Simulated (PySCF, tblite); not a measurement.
# C₈H₈O₃: deprotonation

Wanted: deprotonation for C₈H₈O₃ (`COc1ccc(C(=O)O)cc1`).

Computed with tblite 0.8.0 and PySCF 2.14.0 and routines of our own; the level stands in each step. Atoms count from 0.

## 1. The starting structure

19 atoms, charge 0, multiplicity 1; geometry from: start built from the parent or by distance geometry.

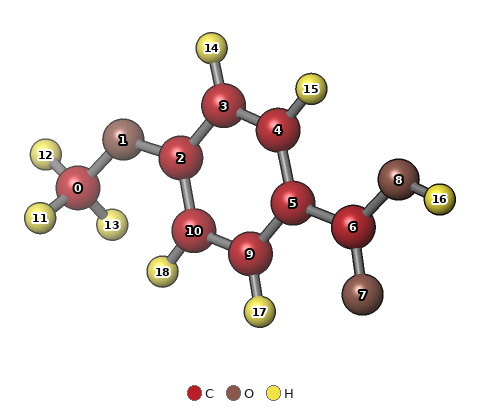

The starting geometry (carbon red, oxygen brown, hydrogen yellow).

## 2. Geometry optimisation with GFN2-xTB

The job: settings as JSON, then the geometry in Å.

```
{"job": {"kind": "relax", "xc": "GFN2-xTB", "basis": "xTB"}, "charge": 0, "multiplicity": 1}
C     -3.423300    -0.577000    -0.278300
O     -2.551700     0.145900     0.518900
C     -1.151100     0.157600     0.396700
C     -0.357500     0.918600     1.239900
C      0.996800     0.850400     1.023000
C      1.547400     0.127800    -0.030800
C      3.000800     0.115300    -0.254200
O      3.425900    -0.584000    -1.223000
O      3.908000     0.803100     0.560200
C      0.735100    -0.598800    -0.866200
C     -0.638000    -0.571500    -0.654700
H     -3.418500    -1.667900    -0.160700
H     -4.475000    -0.179600    -0.032700
H     -3.257400    -0.263900    -1.353700
H     -0.798500     1.486900     2.068200
H      1.634700     1.430700     1.705800
H      4.905900     0.758100     0.351900
H      1.127500    -1.191400    -1.699100
H     -1.230800    -1.142000    -1.326100
```

The run is started by

```bash
> OMP_NUM_THREADS=1 python redox_run.py task.json out
```

This one command runs all jobs of the session in turn.

The log of the run:

```text
step      E/eV     max force
  0    -908.23423    4.321
  1    -908.61017    4.331
  2    -908.79735    1.101
  3    -908.88642    0.878
  4    -908.96137    0.527
  5    -908.99084    0.503
  6    -909.02146    0.407
  7    -909.03696    0.329
  8    -909.04449    0.218
  9    -909.05012    0.168
 10    -909.05679    0.208
 11    -909.06272    0.180
 12    -909.06655    0.119
 13    -909.06884    0.124
 14    -909.07063    0.113
 15    -909.07209    0.092
 16    -909.07321    0.074
 17    -909.07417    0.078
 18    -909.07516    0.102
 19    -909.07620    0.085
 20    -909.07722    0.089
 21    -909.07817    0.077
 22    -909.07913    0.082
 23    -909.08008    0.096
 24    -909.08104    0.077
 25    -909.08201    0.078
 26    -909.08295    0.087
 27    -909.08367    0.068
 28    -909.08409    0.037
 29    -909.08429    0.029
 30    -909.08441    0.028
 31    -909.08450    0.020
 32    -909.08457    0.023
 33    -909.08466    0.025
 34    -909.08475    0.028
 35    -909.08485    0.022
 36    -909.08495    0.028
 37    -909.08505    0.029
 38    -909.08519    0.039
 39    -909.08534    0.040
 40    -909.08544    0.023
 41    -909.08550    0.019
 42    -909.08554    0.016
 43    -909.08559    0.022
 44    -909.08565    0.020
 45    -909.08571    0.016
 46    -909.08576    0.015
 47    -909.08581    0.017
 48    -909.08587    0.019
 49    -909.08591    0.016
 50    -909.08596    0.017
 51    -909.08602    0.019
 52    -909.08609    0.025
 53    -909.08617    0.020
 54    -909.08621    0.011
 55    -909.08623    0.010
```

Relaxation path: (not every step is listed)

```
step  energy from step 0 (eV)  largest force (eV/Å)
   0                   0.0000                4.3208
   1                  -0.3759                4.3313
   2                  -0.5631                1.1010
   3                  -0.6522                0.8775
   4                  -0.7271                0.5273
   5                  -0.7566                0.5027
   6                  -0.7872                0.4070
   7                  -0.8027                0.3286
   8                  -0.8103                0.2182
  12                  -0.8323                0.1194
  16                  -0.8390                0.0745
  20                  -0.8430                0.0891
  24                  -0.8468                0.0771
  28                  -0.8499                0.0368
  32                  -0.8503                0.0233
  36                  -0.8507                0.0279
  40                  -0.8512                0.0232
  44                  -0.8514                0.0198
  48                  -0.8516                0.0192
  50                  -0.8517                0.0168
  51                  -0.8518                0.0191
  52                  -0.8519                0.0253
  53                  -0.8519                0.0198
  54                  -0.8520                0.0114
  55                  -0.8520                0.0102
```

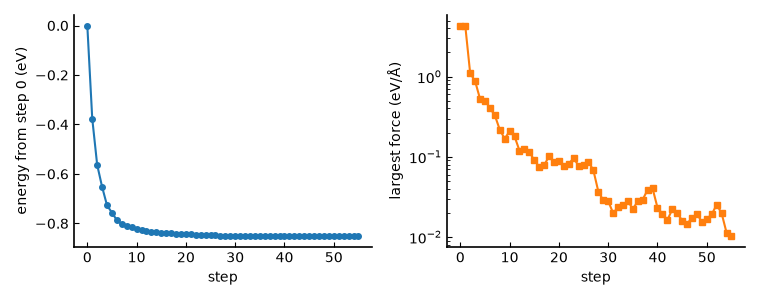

Energy and largest force along the relaxation.

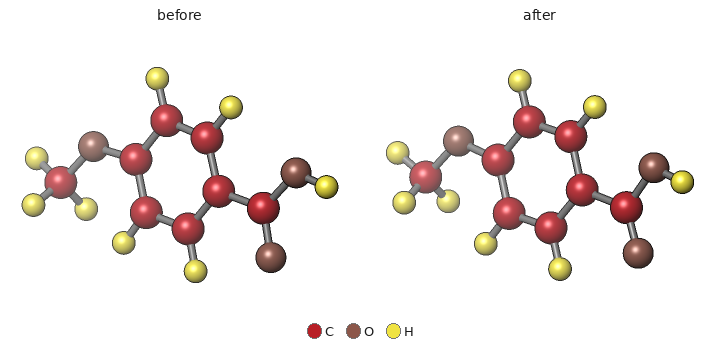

Before and after, at one scale.

Close pairs (by a distance rule), those that changed most:

```
  bond  before (Å)  after (Å)  change (Å)
C0–H12       1.151      1.089      -0.062
 C6–O7       1.268      1.208      -0.060
 C6–O8       1.400      1.346      -0.054
 O1–C2       1.406      1.354      -0.052
O8–H16       1.020      0.970      -0.051
C0–H13       1.132      1.094      -0.038
 C0–O1       1.385      1.409      +0.024
C4–H15       1.100      1.078      -0.022
```

The next job starts from the end point, and lists it.

## 3. Vibrational analysis with GFN2-xTB

The job: settings as JSON, then the geometry in Å.

```
{"job": {"kind": "ir", "xc": "GFN2-xTB", "basis": "xTB"}, "charge": 0, "multiplicity": 1}
C     -3.422373    -0.482448    -0.246689
O     -2.517059     0.213871     0.578034
C     -1.190867     0.127008     0.318727
C     -0.357533     0.861462     1.170674
C      1.005874     0.854698     0.996102
C      1.574912     0.108411    -0.037607
C      3.028227     0.075222    -0.270002
O      3.572558    -0.547911    -1.149923
O      3.731286     0.821076     0.602443
C      0.745996    -0.627592    -0.880079
C     -0.623493    -0.624119    -0.709722
H     -3.257012    -1.563197    -0.201776
H     -4.411874    -0.253286     0.145530
H     -3.358543    -0.145071    -1.285690
H     -0.817752     1.431053     1.962410
H      1.643485     1.424200     1.653454
H      4.675268     0.754541     0.391366
H      1.197213    -1.204162    -1.673222
H     -1.237919    -1.205252    -1.378953
```

The log of the run:

```text
mode    cm-1     km/mol
  1      51.9      4.08
  2      72.7      0.06
  3     131.0      4.54
  4     151.9      3.29
  5     218.2      0.29
  6     249.0      0.63
  7     285.9      5.65
  8     322.2      1.05
  9     379.2      0.03
 10     447.0      7.08
 11     474.7      3.13
 12     505.6      1.88
 13     572.3     61.36
 14     592.8     73.61
 15     606.1      4.13
 16     664.8     55.72
 17     716.8     10.45
 18     729.5    131.67
 19     820.0     18.57
 20     836.8     36.55
 21     861.9      1.27
 22     914.3      0.04
 23     923.9      0.07
 24     999.8      5.85
 25    1060.5     42.47
 26    1104.3    352.40
 27    1119.7      1.85
 28    1125.3     22.94
 29    1148.0     90.29
 30    1156.4      8.88
 31    1183.3     64.11
 32    1252.6     39.56
 33    1264.2      6.86
 34    1286.7    566.21
 35    1344.1     42.24
 36    1400.4      2.42
 37    1417.9      0.56
 38    1470.0      6.74
 39    1477.6     59.34
 40    1481.2      6.24
 41    1569.2     19.71
 42    1594.9    266.45
 43    1749.3    488.05
 44    2941.0     35.49
 45    2952.5     30.73
 46    3030.0     13.83
 47    3096.6      3.56
 48    3104.0      6.64
 49    3107.6     24.81
 50    3113.9     13.70
 51    3459.9     43.99
ZPE 374.070  H(298)-E 403.060  G(298)-E 281.902 kJ/mol  S 406.37 J/(mol K)
```

The strongest bands and the atoms that carry them (share of the mass-weighted mode):

```
cm⁻¹  km/mol                                atoms
 593    73.6                             H16 63 %
 730   131.7            C6 45 %, C5 16 %, C2 10 %
1104   352.4                     O8 33 %, C6 24 %
1148    90.3          H16 41 %, C5 19 %, H15 18 %
1183    64.1         H18 28 %, H17 26 %, H14 18 %
1287   566.2            C6 29 %, C5 22 %, C2 12 %
1595   266.4  C3 23 %, C9 22 %, C4 21 %, C10 18 %
1749   488.1                     C6 62 %, O7 34 %
```

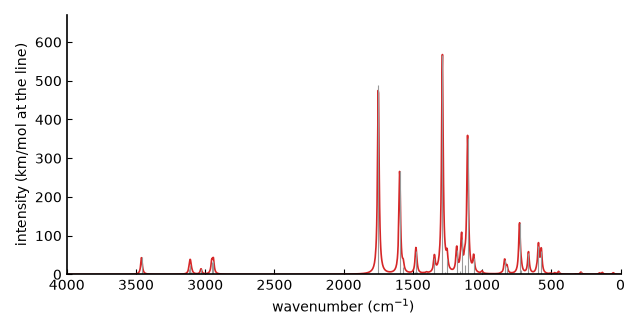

The infrared spectrum from these modes, unscaled. Lines are broadened to a width of 14 cm⁻¹ (Lorentzian).

## 4. Relaxing the molecule at PBE0-D3(BJ)/ma-def2-SVP

Settings changed since step 3:

```diff
@@ -1,2 +1,2 @@
-{"job": {"kind": "ir", "xc": "GFN2-xTB", "basis": "xTB"}, "charge": 0, "multiplicity": 1}
+{"job": {"xc": "PBE0", "basis": "ma-def2-SVP", "d3": "d3bj", "grid": 1, "kind": "geom"}, "charge": 0, "multiplicity": 1}
 C     -3.422373    -0.482448    -0.246689
```

The log of the run:

```text
step   0  E = -534.39802930  max force = 0.008958
step   1  E = -534.39935484  max force = 0.001494
step   2  E = -534.39937255  max force = 0.000259
step   3  E = -534.39936770  max force = 0.000651
step   4  E = -534.39937145  max force = 0.000347
optimisation converged
```

Wall time 2.1 min (1 thread of Intel Xeon Platinum 8488C, shared host); peak memory 1.4 GiB.

Step by step:

```
step  energy from step 0 (eV)  largest force component (eV/Å)
   0                   0.0000                          0.4606
   1                  -0.0361                          0.0768
   2                  -0.0366                          0.0133
   3                  -0.0364                          0.0335
   4                  -0.0365                          0.0178
```

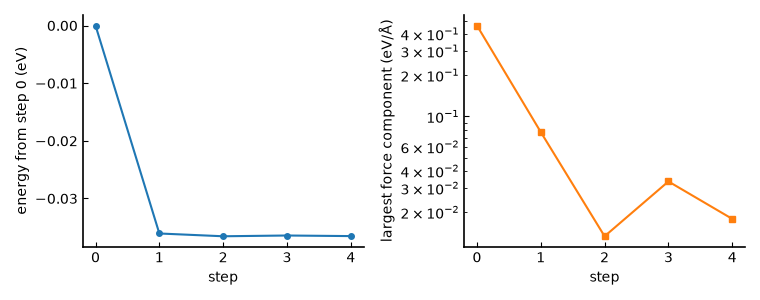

Energy and largest force along the relaxation.

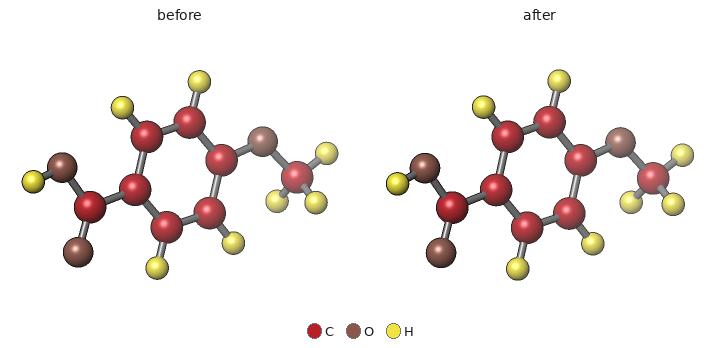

Before and after, at one scale.

Close pairs (by a distance rule), those that changed most:

```
   bond  before (Å)  after (Å)  change (Å)
 C3–H14       1.078      1.091      +0.013
 C9–H17       1.079      1.092      +0.012
 C4–H15       1.078      1.091      +0.012
C10–H18       1.078      1.090      +0.011
 C9–C10       1.380      1.391      +0.011
  O1–C2       1.354      1.344      -0.010
  C3–C4       1.375      1.384      +0.010
 C0–H11       1.094      1.103      +0.009
```

The final coordinates are the input of the step that follows.

```
                         at the end point                value
  point group (found at 0.08 Å tolerance)                   Cs
rotational constants (GHz, main isotopes)  3.496, 0.570, 0.492
                        dipole moment (D)                 2.60
```

## 5. Single point (C8H8O3): wB97X-D3(BJ)/ma-def2-SVP

Geometry: PBE0-D3(BJ)/ma-def2-SVP.

The job: settings as JSON, then the geometry in Å.

```
{"job": {"kind": "sp", "xc": "wB97X", "basis": "ma-def2-SVP", "d3": "d3bj", "grid": 2}, "charge": 0, "multiplicity": 1}
C     -3.399318    -0.609512    -0.167370
O     -2.512602     0.137375     0.624747
C     -1.197041     0.104024     0.351289
C     -0.371496     0.870347     1.190270
C      0.996910     0.899242     0.982799
C      1.572350     0.165873    -0.067547
C      3.024606     0.172954    -0.339201
O      3.563083    -0.432464    -1.236331
O      3.724427     0.936079     0.518669
C      0.745870    -0.596636    -0.896308
C     -0.630179    -0.634835    -0.697346
H     -3.180281    -1.689177    -0.110564
H     -4.403154    -0.425829     0.233557
H     -3.368646    -0.288577    -1.222223
H     -0.835515     1.435289     2.000148
H      1.635977     1.494832     1.635978
H      4.653312     0.873843     0.253231
H      1.204037    -1.164012    -1.708848
H     -1.250694    -1.237558    -1.359927
```

The log of the run:

```text
coarse grid: 16912 points
cycle   1  E = -534.8626120416  dE =  2.568e+00  |g| = 1.004e+00  |ddm| = 1.187e+01
cycle   2  E = -534.8193812432  dE =  4.323e-02  |g| = 1.202e+00  |ddm| = 6.281e+00
cycle   3  E = -535.0710851854  dE = -2.517e-01  |g| = 1.435e-01  |ddm| = 3.872e+00
cycle   4  E = -535.0744337678  dE = -3.349e-03  |g| = 7.378e-02  |ddm| = 6.409e-01
cycle   5  E = -535.0755165985  dE = -1.083e-03  |g| = 1.236e-02  |ddm| = 1.963e-01
cycle   6  E = -535.0755597056  dE = -4.311e-05  |g| = 4.752e-03  |ddm| = 5.682e-02
cycle   7  E = -535.0755670340  dE = -7.328e-06  |g| = 1.552e-03  |ddm| = 2.194e-02
final grid: 166264 points
cycle   8  E = -535.1683752668  dE = -3.294e-05  |g| = 8.844e-03  |ddm| = 1.625e-01
cycle   9  E = -535.1683712124  dE =  4.054e-06  |g| = 1.034e-02  |ddm| = 5.527e-02
cycle  10  E = -535.1683901559  dE = -1.894e-05  |g| = 6.347e-04  |ddm| = 2.863e-02
cycle  11  E = -535.1683902360  dE = -8.005e-08  |g| = 3.702e-04  |ddm| = 1.925e-03
cycle  12  E = -535.1683902703  dE = -3.435e-08  |g| = 1.029e-04  |ddm| = 1.599e-03
cycle  13  E = -535.1683902744  dE = -4.070e-09  |g| = 3.797e-05  |ddm| = 3.078e-04
converged SCF energy = -535.1683902744
```

It took 26 s on 1 thread of Intel Xeon Platinum 8488C, shared host; peak memory 1.1 GiB.

## 6. Optimising the geometry with GFN2-xTB

This step treats C8H7O3−, `COc1ccc(C(=O)[O-])cc1`.

The job: settings as JSON, then the geometry in Å.

```
{"job": {"kind": "relax", "xc": "GFN2-xTB", "basis": "xTB"}, "charge": -1, "multiplicity": 1}
C     -3.383100    -0.615600    -0.172700
O     -2.523300     0.146000     0.601700
C     -1.179600     0.096400     0.354500
C     -0.374000     0.885000     1.169700
C      0.993700     0.895400     0.994100
C      1.561400     0.164100    -0.076300
C      3.025000     0.178800    -0.350200
O      3.574500    -0.423400    -1.231300
O      3.733400     0.929200     0.517400
C      0.736500    -0.599300    -0.891000
C     -0.637100    -0.638800    -0.704200
H     -3.188700    -1.695900    -0.110700
H     -4.414300    -0.423500     0.250200
H     -3.361200    -0.290500    -1.231100
H     -0.843000     1.452200     2.000700
H      1.629600     1.496700     1.657000
H      1.205200    -1.157800    -1.705800
H     -1.254200    -1.249000    -1.363400
```

The log of the run:

```text
step      E/eV     max force
  0    -900.67826    6.836
  1    -900.97810    4.783
  2    -901.14722    1.015
  3    -901.17130    0.532
  4    -901.18956    0.356
  5    -901.19630    0.243
  6    -901.19944    0.186
  7    -901.20138    0.103
  8    -901.20219    0.083
  9    -901.20273    0.074
 10    -901.20314    0.068
 11    -901.20344    0.040
 12    -901.20360    0.025
 13    -901.20370    0.027
 14    -901.20378    0.028
 15    -901.20384    0.020
 16    -901.20391    0.018
 17    -901.20396    0.024
 18    -901.20402    0.026
 19    -901.20409    0.023
 20    -901.20415    0.023
 21    -901.20420    0.016
 22    -901.20423    0.012
 23    -901.20425    0.012
 24    -901.20426    0.010
 25    -901.20428    0.008
```

Relaxation path:

```
step  energy from step 0 (eV)  largest force (eV/Å)
   0                   0.0000                6.8362
   1                  -0.2998                4.7829
   2                  -0.4690                1.0152
   3                  -0.4930                0.5318
   4                  -0.5113                0.3565
   5                  -0.5180                0.2430
   6                  -0.5212                0.1858
   7                  -0.5231                0.1031
   8                  -0.5239                0.0830
   9                  -0.5245                0.0744
  10                  -0.5249                0.0679
  11                  -0.5252                0.0397
  12                  -0.5253                0.0253
  13                  -0.5254                0.0272
  14                  -0.5255                0.0275
  15                  -0.5256                0.0199
  16                  -0.5256                0.0183
  17                  -0.5257                0.0241
  18                  -0.5258                0.0260
  19                  -0.5258                0.0233
  20                  -0.5259                0.0228
  21                  -0.5259                0.0158
  22                  -0.5260                0.0122
  23                  -0.5260                0.0122
  24                  -0.5260                0.0100
  25                  -0.5260                0.0075
```

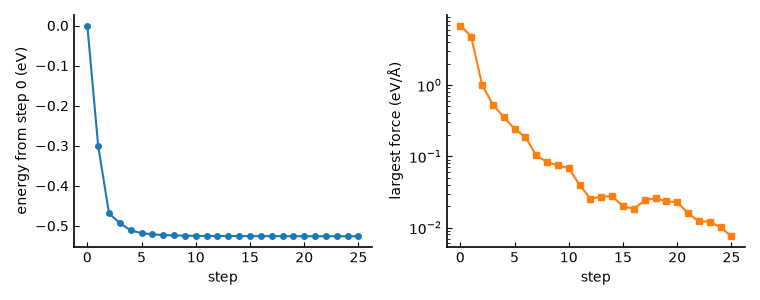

Energy and largest force along the relaxation.

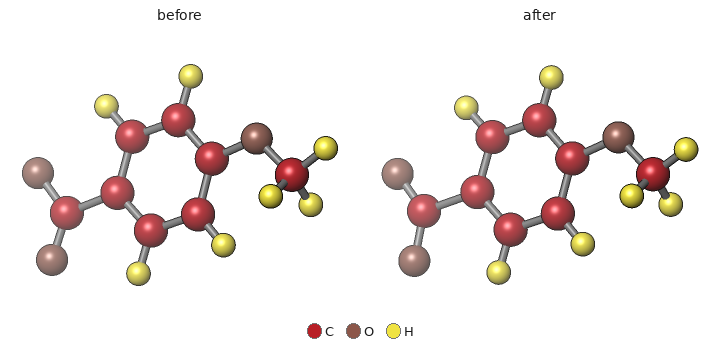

Before and after, at one scale.

Distances of close pairs at the start and the end, largest changes first:

```
  bond  before (Å)  after (Å)  change (Å)
 C6–O8       1.348      1.239      -0.109
 C5–C6       1.489      1.565      +0.076
C0–H12       1.131      1.091      -0.040
 C6–O7       1.200      1.239      +0.039
C3–H14       1.110      1.082      -0.028
 C4–C5       1.415      1.389      -0.026
 O1–C2       1.367      1.390      +0.023
C4–H15       1.098      1.081      -0.017
```

The end geometry stands in the next job.

## 7. Infrared spectrum with GFN2-xTB

The job: settings as JSON, then the geometry in Å.

```
{"job": {"kind": "ir", "xc": "GFN2-xTB", "basis": "xTB"}, "charge": -1, "multiplicity": 1}
C     -3.412772    -0.612950    -0.170216
O     -2.553236     0.142662     0.632780
C     -1.193926     0.102968     0.344384
C     -0.379528     0.865488     1.177793
C      0.984804     0.896329     0.971387
C      1.568080     0.173375    -0.061637
C      3.114369     0.216194    -0.297602
O      3.522168    -0.453982    -1.257139
O      3.753316     0.916233     0.500530
C      0.746960    -0.583053    -0.880930
C     -0.625811    -0.626917    -0.689147
H     -3.186865    -1.685204    -0.114731
H     -4.417357    -0.439762     0.218958
H     -3.376689    -0.297002    -1.220284
H     -0.843920     1.425318     1.978393
H      1.630715     1.483833     1.608659
H      1.206327    -1.144603    -1.682779
H     -1.235820    -1.228879    -1.349942
```

The log of the run:

```text
mode    cm-1     km/mol
  1      29.1      0.08
  2      59.9      0.24
  3     109.9     17.08
  4     139.0      2.22
  5     222.1      0.46
  6     248.8      2.44
  7     284.0      0.05
  8     303.5      0.26
  9     362.3      0.01
 10     451.6      0.66
 11     474.3      2.28
 12     512.3      0.93
 13     583.3     24.47
 14     606.6      6.57
 15     639.5      4.56
 16     733.4     64.16
 17     736.2     85.50
 18     807.4      0.65
 19     812.4    194.85
 20     858.1      0.43
 21     908.2      0.03
 22     928.6      0.00
 23     999.7      1.27
 24    1070.2     48.54
 25    1110.2      1.81
 26    1128.6      2.69
 27    1129.2     25.42
 28    1162.1      5.68
 29    1182.9     81.18
 30    1213.0    329.33
 31    1262.0     10.91
 32    1289.7    316.36
 33    1328.3      7.80
 34    1402.8      1.41
 35    1409.2      5.51
 36    1469.4     70.77
 37    1479.1      1.10
 38    1499.9      3.62
 39    1587.0     10.66
 40    1590.3     39.02
 41    1763.1    514.07
 42    2892.7     65.85
 43    2914.9     45.88
 44    2995.4     55.34
 45    3045.4     83.15
 46    3055.3     60.97
 47    3072.4     39.53
 48    3076.8     26.80
ZPE 340.579  H(298)-E 369.536  G(298)-E 247.665 kJ/mol  S 408.76 J/(mol K)
```

Which atoms move in the most intense modes:

```
cm⁻¹  km/mol                                atoms
 736    85.5                              C6 43 %
 812   194.8  C9 15 %, C4 14 %, O1 12 %, C10 12 %
1183    81.2         H17 31 %, H14 22 %, H16 16 %
1213   329.3                     C2 31 %, O1 16 %
1290   316.4            C6 33 %, O7 31 %, O8 30 %
1469    70.8   C2 16 %, C4 14 %, C5 13 %, C3 12 %
1763   514.1            C6 70 %, O8 15 %, O7 15 %
3045    83.2                             H17 88 %
```

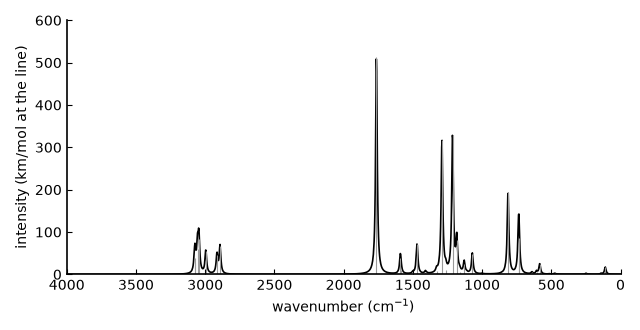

The infrared spectrum from these modes, unscaled. Lines are broadened to a width of 14 cm⁻¹ (Lorentzian).

## 8. Relaxing the molecule at PBE0-D3(BJ)/ma-def2-SVP

This step treats C8H7O3−, `COc1ccc(C(=O)[O-])cc1`.

Settings changed since step 7:

```diff
@@ -1,2 +1,2 @@
-{"job": {"kind": "ir", "xc": "GFN2-xTB", "basis": "xTB"}, "charge": -1, "multiplicity": 1}
+{"job": {"xc": "PBE0", "basis": "ma-def2-SVP", "d3": "d3bj", "grid": 1, "kind": "geom"}, "charge": -1, "multiplicity": 1}
 C     -3.412772    -0.612950    -0.170216
```

The log of the run:

```text
step   0  E = -533.84210824  max force = 0.018712
step   1  E = -533.84395287  max force = 0.005444
step   2  E = -533.84400483  max force = 0.001132
step   3  E = -533.84400811  max force = 0.001638
step   4  E = -533.84401410  max force = 0.000766
step   5  E = -533.84401809  max force = 0.000481
step   6  E = -533.84402157  max force = 0.000247
optimisation converged
```

Run time: 2.9 min. Hardware: 1 thread of Intel Xeon Platinum 8488C, shared host; peak memory 1.1 GiB.

The steps of the relaxation:

```
step  energy from step 0 (eV)  largest force component (eV/Å)
   0                   0.0000                          0.9622
   1                  -0.0502                          0.2799
   2                  -0.0516                          0.0582
   3                  -0.0517                          0.0842
   4                  -0.0519                          0.0394
   5                  -0.0520                          0.0247
   6                  -0.0521                          0.0127
```

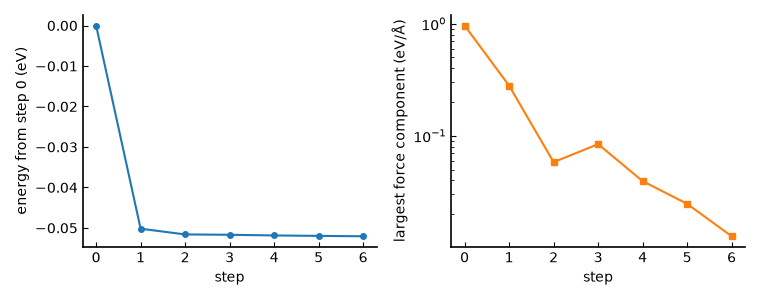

Energy and largest force along the relaxation.

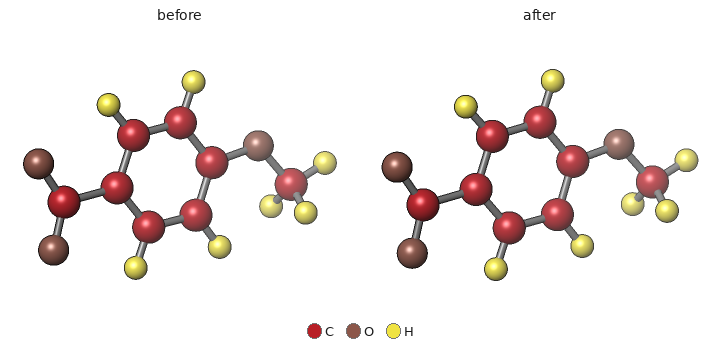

Before and after, at one scale.

Close pairs (by a distance rule), those that changed most:

```
  bond  before (Å)  after (Å)  change (Å)
 O1–C2       1.390      1.369      -0.021
 C5–C6       1.565      1.544      -0.021
C4–H15       1.081      1.094      +0.013
C9–C10       1.387      1.399      +0.012
C9–H16       1.081      1.094      +0.012
C3–H14       1.082      1.093      +0.012
C2–C10       1.387      1.398      +0.011
 C3–C4       1.380      1.391      +0.011
```

The final coordinates are the input of the step that follows.

```
                         at the end point                value
rotational constants (GHz, main isotopes)  3.504, 0.576, 0.496
```

[end of part 1 of 4]
